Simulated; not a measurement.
## Electronic structure of AlCl3H4Si in real space

The calculation's input:

```
crystal:
  periodic: [false, false, false]
  atoms:
    - {symbol: Al, position_ang: [-1.088665, -0.144367, -0.632718]}
    - {symbol: Cl, position_ang: [0.836337, 0.767407, -2.170745]}
    - {symbol: Cl, position_ang: [-1.504176, -1.910173, -1.695985]}
    - {symbol: Cl, position_ang: [-2.440608, 1.446059, -0.884733]}
    - {symbol: H, position_ang: [1.659793, 0.727919, -1.179145]}
    - {symbol: Si, position_ang: [0.356760, -0.222731, 1.333786]}
    - {symbol: H, position_ang: [1.727176, 0.229013, 0.911878]}
    - {symbol: H, position_ang: [-0.069022, 0.697016, 2.422398]}
    - {symbol: H, position_ang: [0.522404, -1.590043, 1.895264]}
basis:
  gaussian: {orbitals: def2-TZVPP}
hamiltonian: {xc: pbe0, dispersion: d4}
output: {orbitals: {seedname: orbitals}}
```

Command:

```sh
dft run in.yaml --threads 8 --pin off --events-out ev --progress --plain --max-ram 19148MiB
```

The product side of a reaction path; geometry: PBE0-D4/def2-TZVP.

All numbers below come from RKS PBE0-D4/def2-TZVPP.

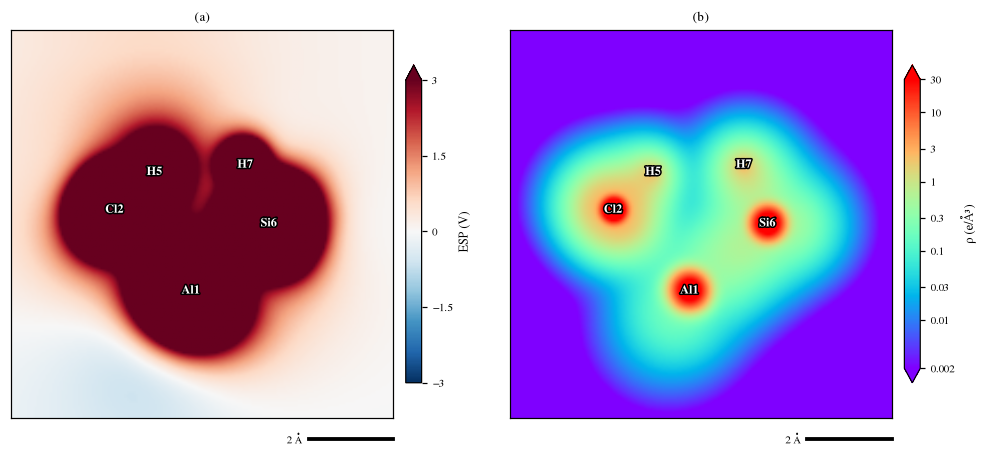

Figure 1. (a) electrostatic potential; (b) electron density on the plane of atoms Al1, Cl2 and H5.

**Describe what can be read from this map.**

The section cuts through Al, Cl, H and Si sites.
Al–Si (2.44 Å): the density is about 0.52 e/Å³ at the midpoint.
Cl–H (1.29 Å): the density is about 2 e/Å³ at the midpoint.
Si–H (1.50 Å): ρ at the midpoint is about 0.75 e/Å³.
In this plane, outside the dense part of the molecule, the potential is most negative (−0.6 V) near Cl4, which lies off the plane.

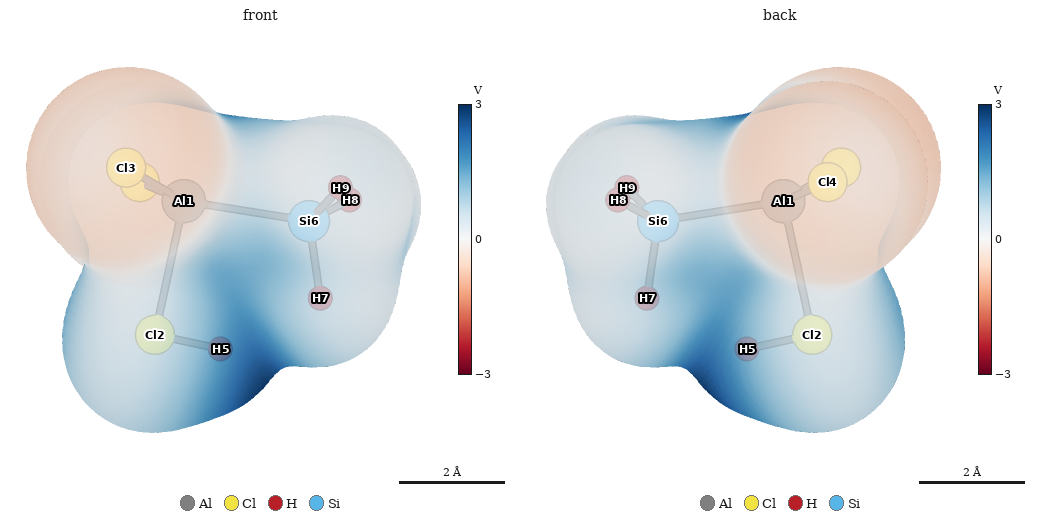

Figure 2. The electrostatic potential painted on the density surface at 0.002 e/bohr³, seen from the front and from behind; red is negative and blue positive.

**Which sites attract a positive test charge, and which a negative one?**

A positive charge is drawn to the negative regions and a negative charge to the positive ones. The most negative region (about −0.7 V, or −16 kcal/mol for a unit charge) lies over Cl3 and Cl4, the most positive (about +2.8 V, or +65 kcal/mol for a unit charge) over H5.

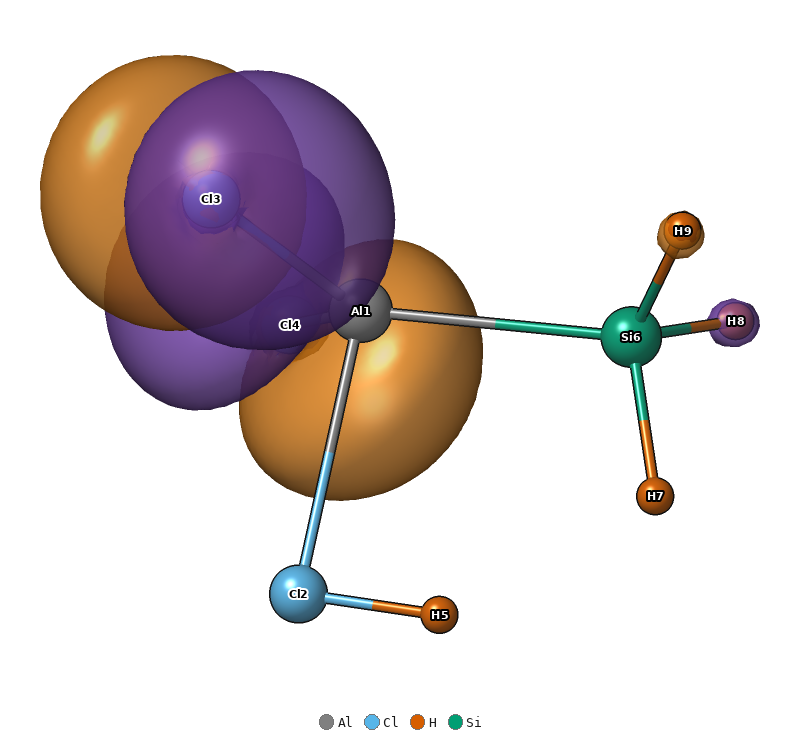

Figure 3. The HOMO−1 at ±0.08 Å⁻³ᐟ² (orange and purple are the two phases), seen at a tilt.

**Describe this orbital and give its energy.**

By Hirshfeld shares it lies mainly on Cl3 (about 45 %) and Cl4 (about 45 %); largely a combination of lone pairs on Cl3 and Cl4. Its energy is −8.90 eV.

Time and hardware: the PBE0-D4/def2-TZVPP run behind this (9 atoms in its input) took 2.8 s of wall time on 8 threads of Arm Neoverse V1. The host was shared, so the time is rough. The program was a development build.
